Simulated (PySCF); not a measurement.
**Run report: SiNH3, frequency calculation**

SiNH3, computed with RKS PBE0-D4/def2-TZVP, density fitting (PySCF 2.14.0).

The geometry comes from this level: PBE0-D4/def2-TZVP.

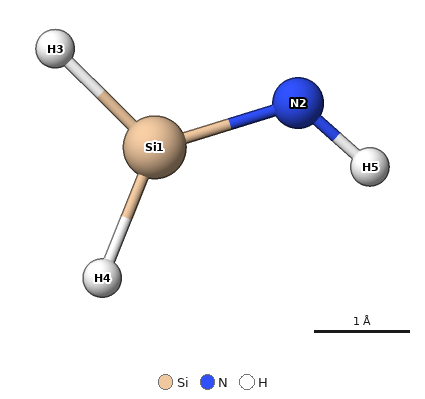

**Figure 1.** The structure (ball-and-stick view, seen on its broad side; atoms are numbered from 1 in the order of the input). Bond lengths as drawn: H–N 1.01 Å, H–Si 1.48 to 1.49 Å and N–Si 1.59 Å.

**The input**
```python
import json, numpy as np
from pyscf import gto, scf, dft, mp, cc
EV, BOHR = 27.211386245988, 0.529177210903
mol = gto.M(atom="""
Si -0.538147 0.260901 0.904219
N -1.591428 -0.750524 0.268374
H 0.594664 -0.301796 1.666190
H -0.507300 1.749970 0.853670
H -2.385388 -0.416291 -0.262600
""", basis="def2-tzvp", charge=0, spin=0, max_memory=7225, verbose=0)
def mean_field(mol, dm=None):
    mf = dft.RKS(mol, xc="pbe0").density_fit()
    mf.conv_tol = 1e-9; mf.grids.level = 4
    mf.kernel(dm0=dm)
    if not mf.converged: mf = mf.newton().run(mf.mo_coeff, mf.mo_occ)
    assert mf.converged
    return mf
def d4(mol):
    from pyscf.dispersion.dftd4 import DFTD4Dispersion
    real = gto.M(atom=[(mol.atom_pure_symbol(i), mol.atom_coord(i)) for i in range(5)], unit='B', charge=mol.charge, spin=None, basis='def2-svp', verbose=0)
    r = DFTD4Dispersion(real, xc="pbe0", atm=True).get_dispersion(grad=True); return r["energy"], r["gradient"]
def energy_and_gradient(mol, dm=None):
    mf = mean_field(mol, dm); e, g = d4(mol)
    return mf, (mf.e_tot + e) * EV, (mf.nuc_grad_method().kernel()[:5] + g) * EV / BOHR
out = {}
from pyscf.hessian import thermo
mf = mean_field(mol); n = mol.natm; h = mf.Hessian().kernel(); x0 = mol.atom_coords()
for i in range(n):
    for a in range(3):
        g = []
        for s in (1, -1):
            x = x0.copy(); x[i, a] += s * 0.005; g.append(d4(mol.set_geom_(x, unit='B', inplace=False))[1])
        h[i, :, a, :] += (g[0] - g[1]) / 0.01
for i in range(n): h[i, i] -= h[i].sum(0)  # translational sum rule: the analytic Hessian lacks the grid's response
w = thermo.harmonic_analysis(mol, h, imaginary_freq=False)['freq_wavenumber']; r = w[w > 0] * 1.239842e-4; T = [298.15, 498.15, 698.15, 898.15]
print("Vibrations: " + " ".join(f"{a:.2f}" for a in w) + f" cm⁻¹, zero-point energy {r.sum() / 2:.6f} eV")
A = [r.sum() / 2 + 8.617333e-5 * t * np.log(1 - np.exp(-r / 8.617333e-5 / t)).sum() for t in T]
out.update(energy=(mf.e_tot + d4(mol)[0]) * EV, converged=True, hessian=(h.transpose(0, 2, 1, 3).reshape(3 * n, -1) * EV / BOHR**2).round(5).tolist(), temperatures=T, free_energy=A)
out['s2'] = mf.spin_square()[0]; out['nelec'] = mol.nelec
print(f"Total energy {out['energy']:.6f} eV, <S^2> {out['s2']:.4f}")
json.dump(out, open("out.json", "w"), default=float)
```

Run as:
```bash
OMP_NUM_THREADS=4 python run.py
```

**Output**
```
Vibrations: 572.33 607.57 749.72 761.37 982.22 1145.36 2199.36 2281.54 3616.62 cm⁻¹, zero-point energy 0.800695 eV
Total energy -9410.948560 eV, <S^2> 0.0000
```

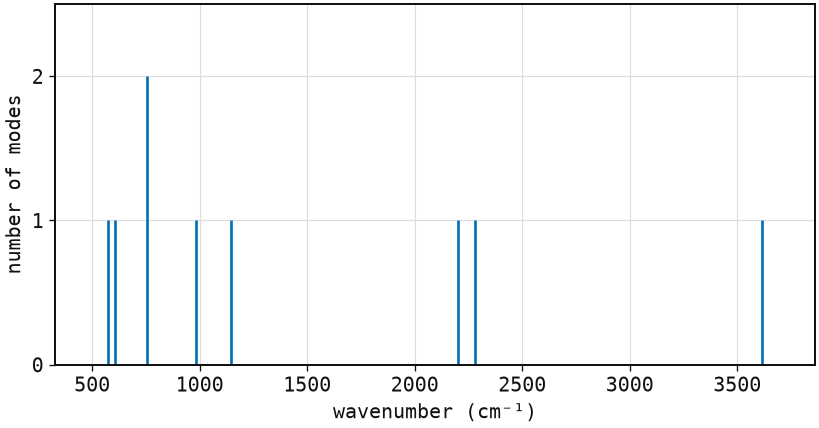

**Figure 2.** Harmonic vibrational wavenumbers from the force constants; neighbouring modes closer than 14 cm⁻¹ are counted in one stick. 9 modes from 572 to 3617 cm⁻¹, none imaginary.

**Results in brief**

```json
{"quantity": "outcome", "value": "converged"}
{"quantity": "total energy", "value": "−9410.9486 eV"}
{"quantity": "hardware", "value": "4 threads of Arm Neoverse V2, 23 GiB of memory available, shared host"}
{"quantity": "wall time", "value": "22 s (CPU time 78 s)"}
{"quantity": "peak memory", "value": "1.2 GiB"}
```
